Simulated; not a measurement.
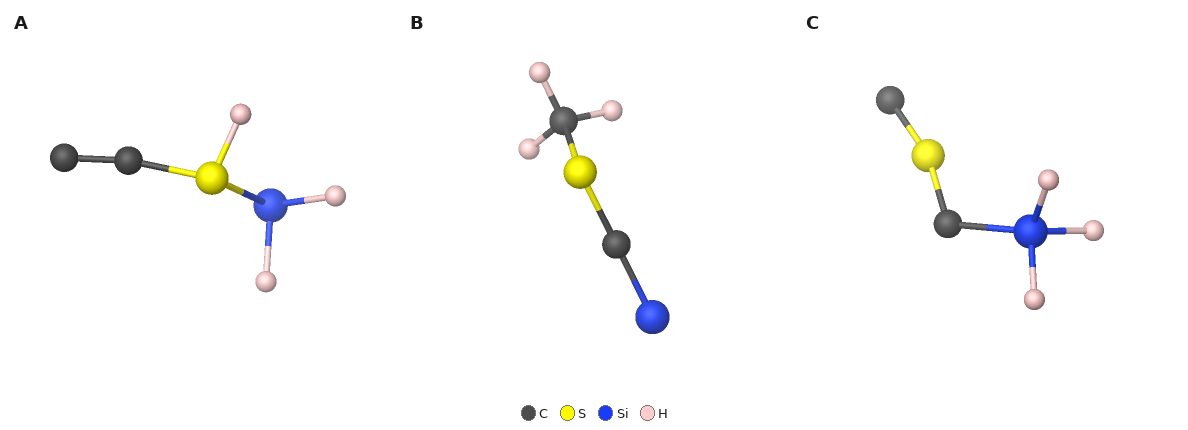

3 stationary structures of one formula. The species has charge −1 and is a spin singlet. Geometries: PBE-D4/def2-SVPD. Electronic energies: PBE-D4/def2-SVPD, without zero-point energy. No frequency run is at hand to confirm each as a minimum. Each is one conformer, not always the lowest.

Question: Which structure is the most stable?

Answer: B is lowest (Cs); A lies 195.0 kJ/mol above it (C1), C lies 338.7 kJ/mol above it (Cs).

Run times: 3 timed runs behind this (inputs of 7 atoms) took 16 to 19 s of wall time each, on 2 threads of Arm Neoverse V2. The hosts were shared, so the times are rough. The program was a development build.
